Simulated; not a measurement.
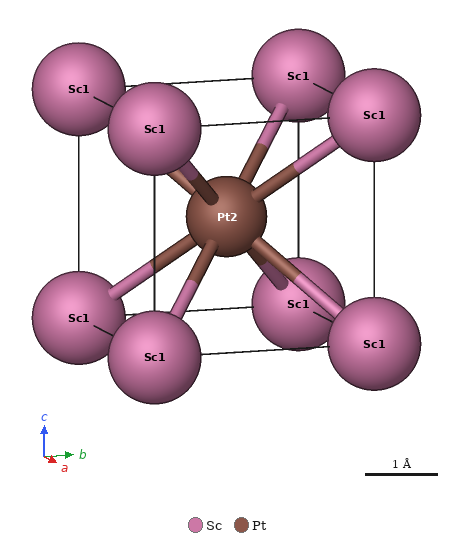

*The structure (ball-and-stick view of the cell of the calculation, seen slightly off an axis; atoms are numbered from 1 in the order of the input). An atom can appear more than once, as a periodic image.*

Near neighbours in the periodic cell (some may lie outside the picture): Sc has 8 Pt at 2.83 Å; Pt has 8 Sc at 2.83 Å.

**Run report: ScPt, single-point calculation**

System: ScPt (Pm-3m, 2 atoms in the cell).
Method: DFT PBE, spin-orbit coupling, plane waves, PAW.

It belongs to a series of runs on one base structure; here: spin-orbit coupling: topological invariants. Figures and captions count atoms from 1; the log counts them from 0 in places.

Input:
```yaml
crystal:
  lattice:
    - [3.2700005299, 0.0, 0.0]
    - [0.0, 3.2700005299, 0.0]
    - [0.0, 0.0, 3.2700005299]
  atoms:
    - { symbol: Sc, position: [0.0, 0.0, 0.0] }
    - { symbol: Pt, position: [0.5, 0.5, 0.5] }
basis:
  ecutwfc: 420
  ecutrho_ratio: 4
kpoints:
  mp_grid: { grid: [6, 6, 6] }
hamiltonian:
  xc: pbe
scf:
  occupations: { method: gaussian, width: 0.05 }
output:
  forces: true
  stress: true
  eigenvalues: true
  populations: true
  topological_invariants: true
magnetization:
  noncollinear: true
  spin_orbit: true
```

Machine: 4 threads of AMD EPYC (Zen 3), 64 GiB of memory available, shared host.

Run as:
```bash
dft run input.yaml --threads 4 --pin off --max-ram 9216MiB --backend cpu --events-out ev --progress --plain --runs-dir out
```

Output:
```
band count auto-derived: 44 (N_el = 29.0; filled up to band 29; 38 without output.topological_invariants, output.pair_interaction, output.eigenstates.de_dk, output.active_space.bands or, under a hybrid functional, output.transmission)
Engine: dft, x86_64-unknown-linux-gnu
Pseudopotentials: kind: paw_fr
Pseudopotential: Sc, paw_fr, valence charge 11, recommended cutoff 420 eV (normal), Sc.paw#standard-fr
Pseudopotential: Pt, paw_fr, valence charge 18, recommended cutoff 420 eV (normal), Pt.paw#standard-fr
Functional definition: PBE
  parameter kappa = 0.804
  parameter beta = 0.06672455060314922
  exchange = pbe_x(kappa = kappa, mu = beta*pi^2/3)
  correlation = pbe_c(beta = beta)
non-collinear run that drives no moment, with spin-orbit: no starting moment large enough to seed its density (crystal.atoms[].spin), no starting occupations that ask for one, no magnetisation constraint and no magnetic field, so the semilocal B_xc is pinned to zero
Crystal: 2 atoms, lattice volume = 34.966 Å³
Basis set: ecut = 420 eV, 691 PW (Γ), exchange–correlation on 48×48×48 points (8 copies of the dense FFT grid, shifted against one another)
Bands: 44, of which v1, the nominal top of the filled ones, is band 29 counted from 1 (28 counted from 0)
Symmetry: 48 space group operations + 48 with time reversal
Magnetic group: BNS 221.93 (UNI 1595), of the structure as read, at distance tolerance 3.3e-5 Å
k-points: 20 of 216
Projection manifold: j_resolved (fully-relativistic pseudo-atomic orbitals)
Non-local potential: Sc, projectors of the file, l = 0: 3, l = 1: 4, l = 2: 6, l = 3: 2
Non-local potential: Pt, projectors of the file, l = 0: 3, l = 1: 4, l = 2: 4, l = 3: 2
PAW form: soft (Blöchl's): semilocal exchange-correlation on the pseudo side does not see the compensation charge
PAW one-centre angular grid: Sc, 590 points (default); XC on 183 of its mesh's 2593 points in the sphere
PAW one-centre angular grid: Pt, 590 points (default); XC on 64 Gauss nodes
Initial density: superposition of atomic densities (chi_scale 0.1, normalization cell, long waves kept (reshape's long-wave potential 0.00 eV rms))
Initial wavefunctions: pseudopotential atomic-orbital guess
Functional: x = pbe(κ = 0.804, μ = 0.2195149727645171), c = pbe(β = 0.06672455060314922)
SCF iter   1: F=—  HF=-14701.022580 eV  |F-HF|=—  |Δ(HF+E_count)|=         —  Δρ=3.00e-1  dr2=5.78e1  dr2_m=0.00e0 (ungated)  ethr=3.10e-3  |M|=0.00e0 ∫|m|=0.00e0 μB  |m|>n=0.0e0 m-floor=0.0e0 τ_xc=0.0e0  β_m=0.30  ⟨swp⟩=6.4  Hψ=1874  notcnv=0  defer=6
preconditioner: auto → none  [metal: Δε(μ)=0.020 eV  Ē_g=6.656 eV  σ=0.050 eV  W_gap=0.22  n_scr=6 (ndim 8)  ℏωp=22.6 eV  f_vac=0.000  D(μ)=3.77/eV (n_scr^D=56)  sad-step TF]
SCF iter   2: F=—  HF=-14695.930073 eV  |F-HF|=—  |Δ(HF+E_count)|=    5.09e0  Δρ=3.76e-2  dr2=3.95e-1  dr2_m=0.00e0 (ungated)  ethr=3.10e-3  |M|=0.00e0 ∫|m|=0.00e0 μB  |m|>n=0.0e0 m-floor=0.0e0 τ_xc=0.0e0  β_m=0.30  ⟨swp⟩=2.8  Hψ=895  notcnv=0  defer=168
SCF iter   3: F=—  HF=-14695.906044 eV  |F-HF|=—  |Δ(HF+E_count)|=   2.40e-2  Δρ=2.23e-2  dr2=1.31e-1  dr2_m=0.00e0 (ungated)  ethr=1.36e-3  |M|=0.00e0 ∫|m|=0.00e0 μB  |m|>n=0.0e0 m-floor=0.0e0 τ_xc=0.0e0  β_m=0.44  ⟨swp⟩=2.9  Hψ=732  notcnv=0  defer=176
SCF iter   4: F=—  HF=-14695.966154 eV  |F-HF|=—  |Δ(HF+E_count)|=   6.01e-2  Δρ=1.12e-2  dr2=6.44e-2  dr2_m=0.00e0 (ungated)  ethr=4.51e-4  |M|=0.00e0 ∫|m|=0.00e0 μB  |m|>n=0.0e0 m-floor=0.0e0 τ_xc=0.0e0  β_m=0.52  ⟨swp⟩=2.0  Hψ=615  notcnv=0  defer=182
SCF iter   5: F=—  HF=-14695.967905 eV  |F-HF|=—  |Δ(HF+E_count)|=   1.75e-3  Δρ=3.34e-3  dr2=8.61e-3  dr2_m=0.00e0 (ungated)  ethr=2.22e-4  |M|=0.00e0 ∫|m|=0.00e0 μB  |m|>n=0.0e0 m-floor=0.0e0 τ_xc=0.0e0  β_m=0.76  ⟨swp⟩=2.2  Hψ=461  notcnv=0  defer=182
SCF iter   6: F=—  HF=-14695.966336 eV  |F-HF|=—  |Δ(HF+E_count)|=   1.57e-3  Δρ=7.46e-4  dr2=3.67e-4  dr2_m=0.00e0 (ungated)  ethr=2.97e-5  |M|=0.00e0 ∫|m|=0.00e0 μB  |m|>n=0.0e0 m-floor=0.0e0 τ_xc=0.0e0  β_m=0.77  ⟨swp⟩=2.0  Hψ=543  notcnv=0  defer=174
SCF iter   7: F=—  HF=-14695.966288 eV  |F-HF|=—  |Δ(HF+E_count)|=   4.73e-5  Δρ=3.82e-4  dr2=1.01e-4  dr2_m=0.00e0 (ungated)  ethr=1.27e-6  |M|=0.00e0 ∫|m|=0.00e0 μB  |m|>n=0.0e0 m-floor=0.0e0 τ_xc=0.0e0  β_m=0.85  ⟨swp⟩=1.1  Hψ=376  notcnv=0  defer=168
SCF iter   8: F=—  HF=-14695.966272 eV  |F-HF|=—  |Δ(HF+E_count)|=   1.64e-5  Δρ=1.09e-4  dr2=8.13e-6  dr2_m=0.00e0 (ungated)  ethr=3.49e-7  |M|=0.00e0 ∫|m|=0.00e0 μB  |m|>n=0.0e0 m-floor=0.0e0 τ_xc=0.0e0  β_m=0.92  ⟨swp⟩=1.8  Hψ=407  notcnv=0  defer=168
SCF iter   9: F=—  HF=-14695.966273 eV  |F-HF|=—  |Δ(HF+E_count)|=   1.43e-6  Δρ=2.75e-5  dr2=5.17e-7  dr2_m=0.00e0 (ungated)  ethr=2.80e-8  |M|=0.00e0 ∫|m|=0.00e0 μB  |m|>n=0.0e0 m-floor=0.0e0 τ_xc=0.0e0  β_m=0.86  ⟨swp⟩=1.3  Hψ=443  notcnv=0  defer=168
SCF iter  10: F=-14695.966273 eV  HF=-14695.966273 eV  |F-HF|=5.46e-11  |Δ(HF+E_count)|=   9.57e-8  Δρ=4.15e-7  dr2=6.98e-11  dr2_m=0.00e0 (ungated)  ethr=3.45e-10  |M|=0.00e0 ∫|m|=0.00e0 μB  |m|>n=0.0e0 m-floor=0.0e0 τ_xc=0.0e0  ⟨swp⟩=8.7  Hψ=1838  notcnv=0
Converged-ψ floor refinement (derivative, response, wavefunction or occupation consumer): ⟨swp⟩=4.8  Hψ=3168  notcnv=0
SCF 1 converged in 10 iterations: F = -14695.966273 eV  dr2 = 6.98e-11
  greatest PAW one-centre occupation: 1.000 electrons in one spin orbital (limit 2), on the Pt atom at site 1 (counted from 0), in its partial waves of l = 0
```

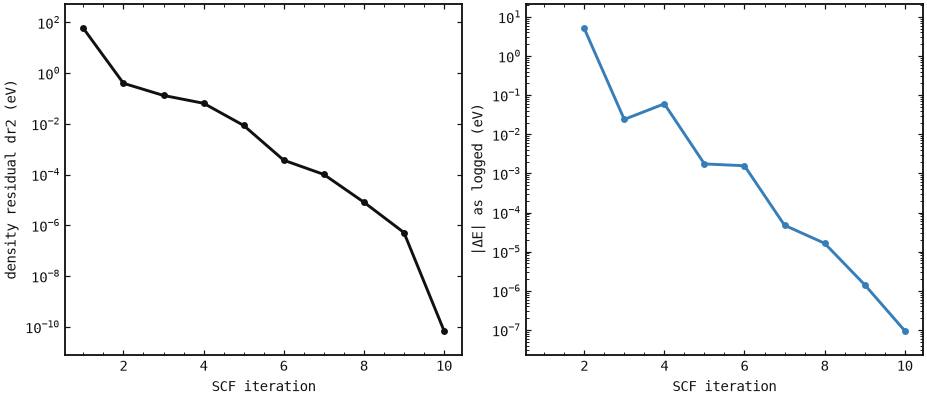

*Convergence of the self-consistent field: density residual dr2 and size of the energy change against the SCF iteration.*

The residual falls at every step.

```
SCF converged after 10 iterations
Magnetization: |M| = 0.0000 μB,  M = (+0.0000, +0.0000, +0.0000) μB
Absolute magnetization: 0.0000 μB (∫|m|)
  site 0: m = (+0.0000, +0.0000, +0.0000) μB, |m| = 0.0000 μB  (R = 1.17 Å)
  site 1: m = (+0.0000, +0.0000, +0.0000) μB, |m| = 0.0000 μB  (R = 1.17 Å)
Free energy (F): -14695.966273 eV
Harris-Foulkes:  -14695.966273 eV  (|F-HF|=5.46e-11)
Internal energy: -14695.965602 eV  (E = F + TS)
E sigma→0 (E₀):  -14695.965938 eV
Entropy (-TS):   -0.000671 eV (-0.336 meV/atom)
Fermi energy:    17.446237 eV
--- Per-component energies (eV) ---
  E_band       = -338.846233
  E_kinetic    = 901.497219
  E_local      = -2491.080440  (includes V_loc(G=0)·N_el)
  E_nonlocal   = 267.937301
  E_hartree    = 908.971343
  E_xc         = -368.637146
  E_vxc        = -435.344064  (∫ρ·V_xc dr)
  E_paw        = -10435.480028  (= ΣΔE_a)
  E_vpaw       = -399.798747  (= ΣTr[D̂ρ^β])
  E_aug_tail   = 0.000159  (compensation charges beyond the density's cutoff)
  E_ewald      = -3479.174011
  E_smearing   = -0.000671  (= −TS)
  E_closure    = 0.000000  (closes the sum)
  Σ components = -14695.966273   (vs F -14695.966273, Δ=0.00e0)
--- Forces (eV/Å), atoms counted from 1 ---
  atom   1  Sc    -0.00000000     0.00000000     0.00000000
  atom   2  Pt     0.00000000    -0.00000000     0.00000000
  max |Σ_I F_I| component: 3.47e-29 eV/Å
--- Stress (GPa, compression-positive) ---
        3.444019       0.000000       0.000000
        0.000000       3.444019       0.000000
        0.000000       0.000000       3.444019
  P = ⅓ Tr σ = 3.4440 GPa (34.440 kbar)
--- Band table (eV; the first three rows and the last of 20) ---
  k-point 0: bands = ["-81.3142", "-81.3142", "-46.6514", "-46.6514", "-32.6280", "-32.6280", "-31.6724", "-31.6724", "-31.6724", "-31.6724", "-11.4965", "-11.4965", "-10.9810", "-10.9810", "-10.9810", "-10.9810", "9.1162", "9.1162", "11.8263", "11.8263", "11.8263", "11.8263", "14.1552", "14.1552", "14.1552", "14.1552", "14.8479", "14.8479", "18.6955", "18.6955", "18.6955", "18.6955", "20.6284", "20.6284", "20.6284", "20.6284", "20.7676", "20.7676", "23.4324", "23.4324", "24.9226", "24.9226", "24.9226", "24.9226"]
  k-point 1: bands = ["-81.3140", "-81.3140", "-46.6525", "-46.6525", "-32.6284", "-32.6284", "-31.6743", "-31.6743", "-31.6712", "-31.6712", "-11.5153", "-11.5153", "-11.0203", "-11.0203", "-10.9787", "-10.9787", "9.6094", "9.6094", "11.9845", "11.9845", "12.1108", "12.1108", "14.0733", "14.0733", "14.1825", "14.1825", "14.8254", "14.8254", "18.3341", "18.3341", "18.7178", "18.7178", "19.7345", "19.7345", "19.9163", "19.9163", "20.4946", "20.4946", "22.6858", "22.6858", "25.5060", "25.5060", "26.3488", "26.3488"]
  k-point 2: bands = ["-81.3136", "-81.3136", "-46.6547", "-46.6547", "-32.6294", "-32.6294", "-31.6779", "-31.6779", "-31.6688", "-31.6688", "-11.5638", "-11.5638", "-11.0860", "-11.0860", "-10.9741", "-10.9741", "10.8149", "10.8149", "12.3414", "12.3414", "12.8144", "12.8144", "13.9447", "13.9447", "14.1851", "14.1851", "14.8870", "14.8870", "17.5582", "17.5582", "17.7797", "17.7797", "18.7199", "18.7199", "18.8862", "18.8862", "20.1149", "20.1149", "21.2510", "21.2510", "28.1935", "28.1935", "29.1867", "29.1867"]
  k-point 19: bands = ["-81.3117", "-81.3117", "-46.6640", "-46.6640", "-32.5675", "-32.5675", "-31.7145", "-31.7145", "-31.7145", "-31.7145", "-11.6684", "-11.6684", "-11.1683", "-11.1683", "-11.1683", "-11.1683", "12.5082", "12.5082", "12.5082", "12.5082", "13.2347", "13.2347", "15.2666", "15.2666", "15.7350", "15.7350", "15.7350", "15.7350", "16.0376", "16.0376", "16.0376", "16.0376", "20.2981", "20.2981", "20.9073", "20.9073", "20.9073", "20.9073", "25.4437", "25.4437", "26.0740", "26.0740", "26.0740", "26.0740"]
--- Löwdin populations: 2 sites ---
  site symbol       q [e]
     0     Sc     10.6923
     1     Pt     18.0158
  spilling = 0.010065 (of n_electrons = 29.000000)
--- Topological invariants of the lowest 29 bands, as many as the electrons (of this functional, at the state reached) ---
  no Z2 indices: the filled and the empty bands touch
  bands 29 and 30 are not found separated in these cells of the mesh, within one of each symmetry-equivalent set of those that the search began with, neighbours on one line: 10
    smallest gap kept 0 eV, known to 1.0e-4 eV, at k = (0.3333, 0.3333, 0.3333) in reciprocal vectors, cells: 10
  smallest direct gap kept (no minimum is searched for): 0 eV, known to 1.0e-4 eV, at k = (0.0000, 0.0000, 0.0000) in reciprocal vectors
  plane       ν
  k1 = 0      –   in a cell that reaches it, or an image of one, bands 29 and 30 touch: smallest gap kept 0 eV, known to 1.0e-4 eV, at k = (0.0000, 0.0000, 0.0000) in reciprocal vectors
  k1 = 1/2    –   in a cell that reaches it, or an image of one, bands 29 and 30 touch: smallest gap kept 0 eV, known to 1.0e-4 eV, at k = (0.0000, 0.0000, 0.3333) in reciprocal vectors
  k2 = 0      –   in a cell that reaches it, or an image of one, bands 29 and 30 touch: smallest gap kept 0 eV, known to 1.0e-4 eV, at k = (0.0000, 0.0000, 0.0000) in reciprocal vectors
  k2 = 1/2    –   in a cell that reaches it, or an image of one, bands 29 and 30 touch: smallest gap kept 0 eV, known to 1.0e-4 eV, at k = (0.0000, 0.0000, 0.3333) in reciprocal vectors
  k3 = 0      –   in a cell that reaches it, or an image of one, bands 29 and 30 touch: smallest gap kept 0 eV, known to 1.0e-4 eV, at k = (0.0000, 0.0000, 0.0000) in reciprocal vectors
  k3 = 1/2    –   in a cell that reaches it, or an image of one, bands 29 and 30 touch: smallest gap kept 0 eV, known to 1.0e-4 eV, at k = (0.0000, 0.0000, 0.3333) in reciprocal vectors
```

File populations.tsv:
```
# site	symbol	l	j	q
# orbitals = lowdin
# n_electrons = 29.000000
# spilling = 0.010065
0	Sc	0_3S	0.5	1.969061
0	Sc	0_4S	0.5	0.825357
0	Sc	1_3P	0.5	1.998346
0	Sc	1_3P	1.5	3.995855
0	Sc	2_3D	1.5	0.774939
0	Sc	2_3D	2.5	1.128765
1	Pt	0_5S	0.5	1.966868
1	Pt	0_6S	0.5	1.089721
1	Pt	1_5P	0.5	1.996720
1	Pt	1_5P	1.5	3.988866
1	Pt	2_5D	1.5	3.717081
1	Pt	2_5D	2.5	5.256543
```

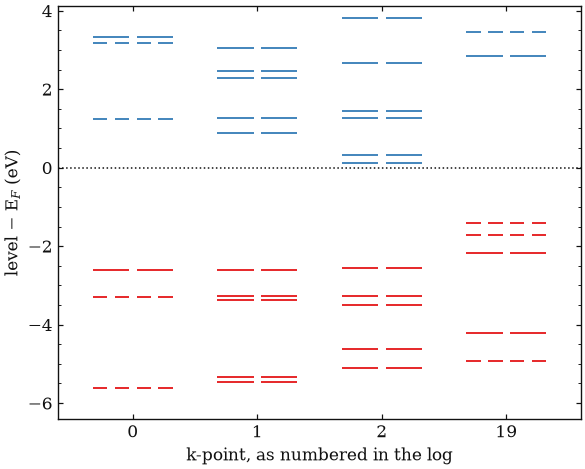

*Kohn–Sham levels near the Fermi level (dotted) at the few k-points that the log prints; levels within 0.02 eV of each other stand side by side.*

The system is metallic on the full mesh.

Summary:

- outcome: converged
- space group (tolerance 0.01 Å): Pm-3m (221)
- electrons treated: 29
- free energy: −14695.9663 eV
- Fermi energy: 17.446 eV
- gap on the k-point mesh: none (metallic)
- net moment of the cell: 0.00 μB
- integrated absolute moment: 0.00 μB
- pressure: 3.44 GPa
- largest force (length of the vector): under 0.001 eV/Å
- wall time: 2 s (CPU time 6.5 s)
- peak memory: 0.57 GiB
